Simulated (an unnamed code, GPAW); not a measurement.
# Geometry or basis: what sets the conductance of an Al chain with a Zn atom bridging one bond, part 2 of 4

How well does an Al chain with a Zn atom bridging one bond conduct once its atoms have relaxed, and how much do cheaper levels lose?

GPAW 26.7.0 and the unnamed code; unnamed-code plane waves; relaxation of the junction with the lead ends held (the session's first sound run).

So far. Step 2 (Relaxation): The relaxation lowered the energy of the cell by 0.690 eV.

## (3) Plane waves, PBE

A plane-wave run comes first: its basis does not favour the atoms, so it serves as the reference for the orbital bases.

This step: unnamed-code plane waves; Landauer transmission by layers, zero bias (unnamed code).

Input file input.yaml:

```yaml
crystal:
  lattice:
    - [9.0, 0.0, 0.0]
    - [0.0, 9.0, 0.0]
    - [0.0, 0.0, 33.8]
  atoms:
    - { symbol: Al, position: [0.5, 0.5, 0.0355029586] }
    - { symbol: Al, position: [0.5, 0.5, 0.1065088757] }
    - { symbol: Al, position: [0.5, 0.5, 0.1775147929] }
    - { symbol: Al, position: [0.5, 0.5, 0.2485207101] }
    - { symbol: Al, position: [0.5, 0.5, 0.3195266272] }
    - { symbol: Al, position: [0.4892286151, 0.4717468238, 0.3959791196] }
    - { symbol: Al, position: [0.3927256619, 0.5903515621, 0.4623175673] }
    - { symbol: Zn, position: [0.6521427177, 0.4944782894, 0.4618064766] }
    - { symbol: Al, position: [0.4965734901, 0.4737281062, 0.5287802458] }
    - { symbol: Al, position: [0.4954167535, 0.5368136626, 0.6046804478] }
    - { symbol: Al, position: [0.5, 0.5, 0.6804733728] }
    - { symbol: Al, position: [0.5, 0.5, 0.7514792899] }
    - { symbol: Al, position: [0.5, 0.5, 0.8224852071] }
    - { symbol: Al, position: [0.5, 0.5, 0.8934911243] }
    - { symbol: Al, position: [0.5, 0.5, 0.9644970414] }
kpoints:
  mp_grid: { grid: [1, 1, 3] }
hamiltonian:
  xc: pbe
scf:
  occupations: { method: fermi_dirac, width: 0.1 }
output:
  transmission:
    leads: [[0, 1]]
    e_range: [-2, 2]
    de: 0.025
    kmesh: [1, 1]
    reduced_basis: true
  write_potential: true
  write_density: true
  volumetric_format: npy
```

On the command line:

```bash
$ dft run input.yaml --threads 4 --pin off --max-ram 8192MiB --backend cpu --events-out ev --progress --plain --runs-dir out
```

Numbers of over 12 decimals in the logs are rounded to 6 here.

Log:

```text
[...]
Crystal: 15 atoms, lattice volume = 2737.800 Å³
Basis set: ecut = 420 eV, 53525 PW (Γ)
Bands: 42, of which v1, the nominal top of the filled ones, is band 27 counted from 1 (26 counted from 0)
Symmetry: 1 space group operations
[...]
k-points: 2 of 3 (time reversal used)
[...]
SCF iter   1: F=—  HF=-10817.832972 eV  |F-HF|=—  |Δ(HF+E_count)|=         —  Δρ=2.19e-3  dr2=1.15e0  ethr=1.77e-3  ⟨swp⟩=9.5  Hψ=482  notcnv=0
[...]
SCF iter  10: F=-10817.772761 eV  HF=-10817.772761 eV  |F-HF|=5.98e-9  |Δ(HF+E_count)|=   5.11e-8  Δρ=5.45e-7  dr2=2.02e-8  ethr=1.85e-10  ⟨swp⟩=7.5  Hψ=239  notcnv=0
SCF 1 converged in 10 iterations: F = -10817.772761 eV  dr2 = 2.02e-8
[...]
transmission: 42 of 252 steps passed
transmission: 84 of 252 steps passed
[...]
transmission: 252 of 252 steps passed
WARN: The output density's exchange-correlation potential varies sharply where the density is thin. Do not read a vacuum level from v_tot or v_xc, or from such a field of the output density. On a cell that repeats whose density bears no net charge and no dipole along the vacuum's axis use v_es (v_loc + v_h of the components); under efield.dipole_correction with no amplitude use v_es + v_field, which holds any externa [...]
SCF converged after 10 iterations
Free energy (F): -10817.772761 eV
[...]
Internal energy: -10817.140017 eV  (E = F + TS)
E sigma→0 (E₀):  -10817.456389 eV
Entropy (-TS):   -0.632744 eV (-42.183 meV/atom)
Fermi energy:    -2.920937 eV
[...]
--- Band table (eV) ---
  k-point 0: bands = [... 23 lower, -3.2536, -3.1930, -3.0081, -2.9747, -2.9387, -2.8489, -2.4918, -2.4267, ... 11 higher]
  k-point 1: bands = [... 23 lower, -3.2061, -3.1602, -3.1144, -3.0238, -2.8422, -2.7329, -2.6510, -2.5291, ... 11 higher]
--- Transmission ---
  basis      : 717 plane waves across, 42 finite elements along
  points     : 1, standing for a mesh of 1 x 1
  filling    : by the input's occupations and mesh, since the crystals that have channels conduct as metals do. If one of these is a semiconductor, that mesh has misplaced its level
  energies   : 161 from -2.000000 to 2.000000 eV about the Fermi level, 0.025000 eV apart; the leads are filled to 0.000000 eV, and channels, transmission and decay are at 0.000000 eV
  crystal 0  : Al1, at the sites [0, 1], period 2.4000 Å, over 24.00 Å; its Hamiltonian steps by up to 10.7 meV
    offset         : up to 0.0000 Å between an atom of the period and one for which it stands
    filled         : 18.9 meV over the level at which it is neutral
    channels       : 2.000000e0 a spin
    conductance    : 1.9131e14 S/m² at 300 K; may be off by some 0.0 % by where its bands' edges are placed, 0.0 % from the distance to neutral
  junction   : crystal 0 to crystal 0, 0.70 to 32.10 Å
    transmission   : 1.570821e0 a spin
    error estimate : 5.047749e-4 a spin from the reduction of the transverse basis, at the most 1.612262e-3 at -0.225000 eV
    conductance    : 1.4971e14 S/m² at 300 K (1.4971e14 on every other energy)
    error estimate : 0.0 % from the energy spacing and 0.0 % from band edges of the leads and from resonances (wavevectors taken as independent; lower de), 0.0 % from the reduction of the transverse basis, 0.9 % from the steps of its leads' Hamiltonians or their offsets (lay more layers), 0.8 % from the distance to neutral
    resistance     : 1.4526e-3 Ω µm² beyond half of each lead's own
```

Run time: 43 s. Hardware: 4 threads of Intel Xeon Platinum 8375C at 2.90GHz (Ice Lake), shared host; peak memory 2 GiB; 2.3 min of CPU time.

This step gave:

| Quantity | Value |
| --- | --- |
| free energy | -10817.7728 eV |
| lead level | 0 eV from the Fermi level |
| transmission at the Fermi level (one spin) | 1.571 |
| open channels of the lead at the Fermi level (one spin) | 2 |
| step of the potential along the lead | 10.7 meV |
| offset of the lead | 0 Å |
| filling of the lead less its bulk value, in size | 18.9 meV |
| conductance | 1.565 G₀ |

One spin. Table of transmission, zone mean by energy, zero at the Fermi level:

| energy (eV) | transmission, zone mean |
| --- | --- |
| -2.000 | 0.822 |
| -1.800 | 0.753 |
| -1.600 | 0.685 |
| -1.400 | 0.587 |
| -1.200 | 0 |
| -1.000 | 0 |
| -0.800 | 0 |
| -0.600 | 0 |
| -0.400 | 0.0339 |
| -0.200 | 1.33 |
| 0.000 | 1.57 |
| 0.200 | 1.62 |
| 0.250 | 1.63 |
| 0.400 | 1.61 |
| 0.600 | 1.46 |
| 0.750 | 1.69 |
| 0.800 | 1.67 |
| 1.000 | 2.18 |
| 1.200 | 2.48 |
| 1.400 | 2.62 |
| 1.600 | 2.72 |
| 1.800 | 2.79 |
| 2.000 | 2.80 |

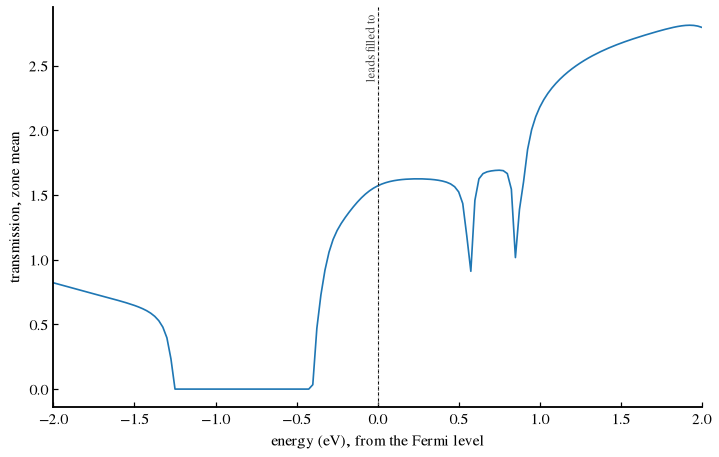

Transmission, zone mean, plotted against energy.

One spin. Table of open channels, zone mean by energy, zero at the Fermi level:

| energy (eV) | open channels, zone mean |
| --- | --- |
| -2.000 | 1 |
| -1.800 | 1 |
| -1.600 | 1 |
| -1.400 | 1 |
| -1.200 | 0 |
| -1.000 | 0 |
| -0.800 | 0 |
| -0.600 | 0 |
| -0.400 | 2 |
| -0.200 | 2 |
| 0.000 | 2 |
| 0.200 | 2 |
| 0.400 | 2 |
| 0.600 | 2 |
| 0.800 | 2 |
| 1.000 | 3 |
| 1.200 | 3 |
| 1.400 | 3 |
| 1.600 | 3 |
| 1.800 | 3 |
| 2.000 | 3 |

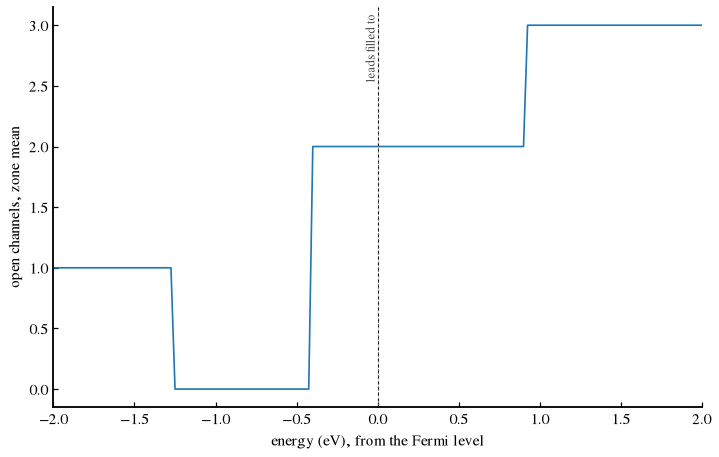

Open channels, zone mean against energy.

Crystal 0, spin -, k parallel (0, 0); distinct values, listed up to 1.5 1/Å. Table of Im kz of the slowest decaying states by energy, zero at the Fermi level:

| energy (eV) | decay 1 (Å⁻¹) | decay 2 (Å⁻¹) | decay 3 (Å⁻¹) | decay 4 (Å⁻¹) |
| --- | --- | --- | --- | --- |
| -2.000 | 0.671 | 0.671 | 1.15 | 1.26 |
| -1.500 | 0.556 | 0.556 | 1.09 | 1.21 |
| -1.000 | 0.0806 | 0.410 | 0.411 | 1.03 |
| -0.500 | 0.117 | 0.167 | 0.167 | 0.965 |
| 0.000 | 0.119 | 0.894 | 1.03 | 1.12 |
| 0.500 | 0.0924 | 0.818 | 0.967 | 1.06 |
| 1.000 | 0.733 | 0.896 | 0.994 | 1.08 |
| 1.500 | 0.636 | 0.819 | 0.926 | 1.02 |
| 2.000 | 0.522 | 0.735 | 0.852 | 0.950 |

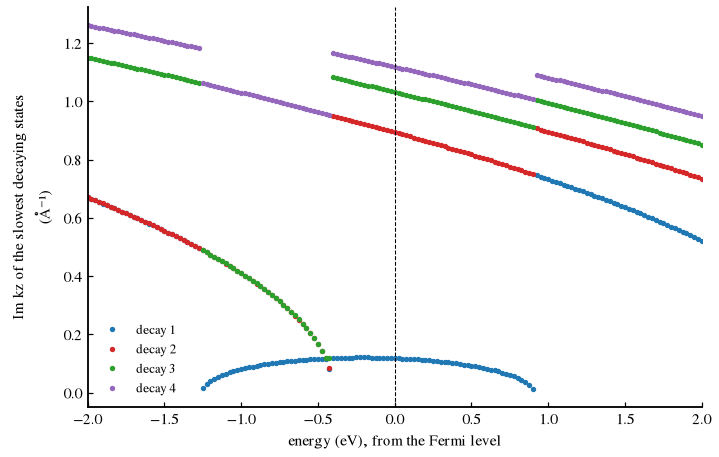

Im kz of the slowest decaying states against energy.

Crystal 0, spin -, k parallel (0, 0). The Re kz of states that move upwards by energy, zero at the Fermi level:

| energy (eV) | channel 1 (Å⁻¹) | channel 2 (Å⁻¹) | channel 3 (Å⁻¹) |
| --- | --- | --- | --- |
| -2.000 | 1.13 | - | - |
| -1.500 | 1.22 | - | - |
| -1.000 | - | - | - |
| -0.500 | - | - | - |
| 0.000 | 0.336 | 0.336 | - |
| 0.500 | 0.503 | 0.504 | - |
| 1.000 | -1.26 | 0.628 | 0.628 |
| 1.500 | -1.17 | 0.732 | 0.732 |
| 2.000 | -1.11 | 0.822 | 0.822 |

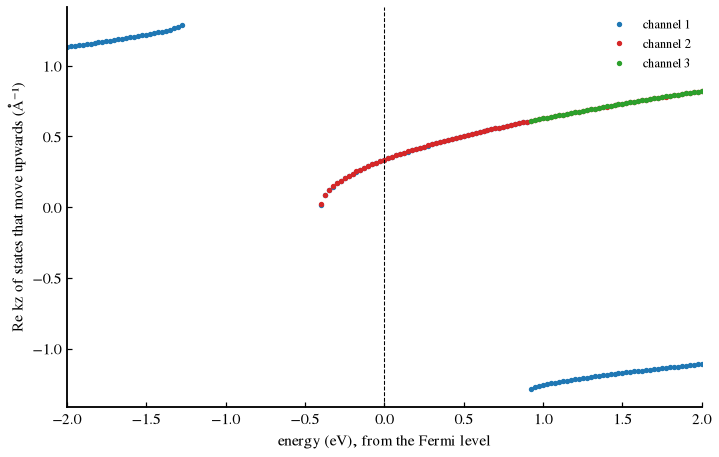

Re kz of states that move upwards against energy.

The electrostatic potential energy of an electron (with the applied field's), less the Fermi level, planar mean oscillates, so the rows of the table below give means over windows of 2.39 Å about each position, cut where the curve ends. Its maxima inside the range that stand out by 2 % of the span (Å: eV): 2.4: 3.83, 4.8: 3.83, 7.2: 3.83, 9.6: 3.75, 12.1: 3.71, 14.4: 3.27, 16.9: 3.29, 19.2: 3.67, 21.7: 3.72, 24.2: 3.79, 26.6: 3.83, 29.0: 3.82, 31.4: 3.83. Its minima: 1.3: 3.03, 3.7: 3.02, 6.1: 3.03, 8.4: 3.01, 10.8: 2.87, 13.4: 2.84, 15.6: 1.28, 17.9: 2.84, 20.4: 2.79, 23.0: 2.93, 25.4: 3.03, 27.7: 3.03, 30.1: 3.03, 32.5: 3.03.

Table of electrostatic potential energy of an electron (with the applied field's), less the Fermi level, planar mean by z; means over each step:

| z (Å) | electrostatic potential energy of an electron (with the applied field's), less the Fermi level, planar mean (eV) |
| --- | --- |
| 1.20 | 3.37 |
| 3.58 | 3.37 |
| 5.97 | 3.37 |
| 8.36 | 3.35 |
| 10.75 | 3.22 |
| 13.14 | 3.16 |
| 15.53 | 2.22 |
| 17.92 | 3.12 |
| 20.31 | 3.15 |
| 22.70 | 3.27 |
| 25.09 | 3.35 |
| 27.48 | 3.37 |
| 29.87 | 3.37 |
| 32.26 | 3.37 |

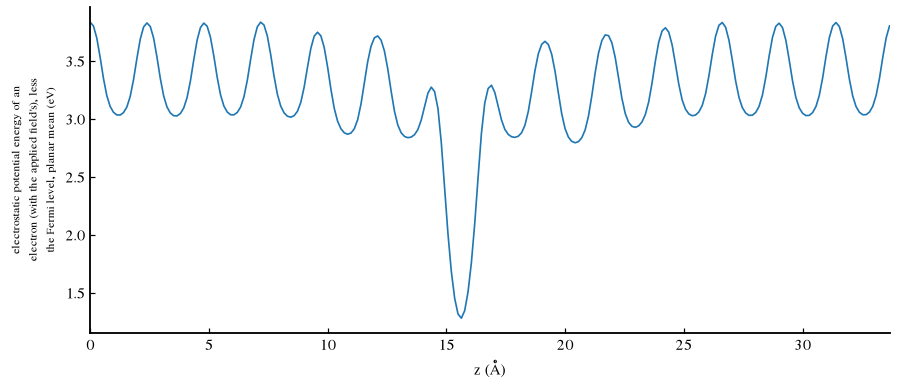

Electrostatic potential energy of an electron (with the applied field's), less the Fermi level, planar mean, plotted against z.

Table of valence density, planar mean by z:

| z (Å) | valence density, planar mean (e/Å³) |
| --- | --- |
| 0 | 0.0176 |
| 2 | 0.0170 |
| 4 | 0.0141 |
| 6 | 0.0127 |
| 8 | 0.0143 |
| 10 | 0.0170 |
| 12 | 0.0149 |
| 14 | 0.0203 |
| 16 | 0.0823 |
| 18 | 0.0139 |
| 20 | 0.0140 |
| 22 | 0.0155 |
| 24 | 0.0175 |
| 26 | 0.0158 |
| 28 | 0.0130 |
| 30 | 0.0130 |
| 32 | 0.0158 |

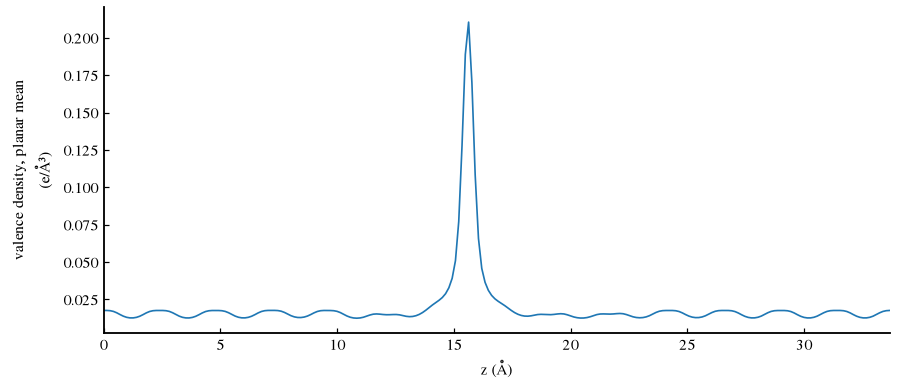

Valence density, planar mean against z.

T at the Fermi level is 1.57 of 2 open channels a spin.

[end of part 2 of 4]

[Logs are printed without paths, hosts, clocks, repeated set-up lines and the standing remarks that a program may print on its own settings, such as how far it seeks lower states.]

[Hosts, paths, dates, database ids (printed as entryN), source tags and the programs' standing remarks are cut or masked in the printed files.]
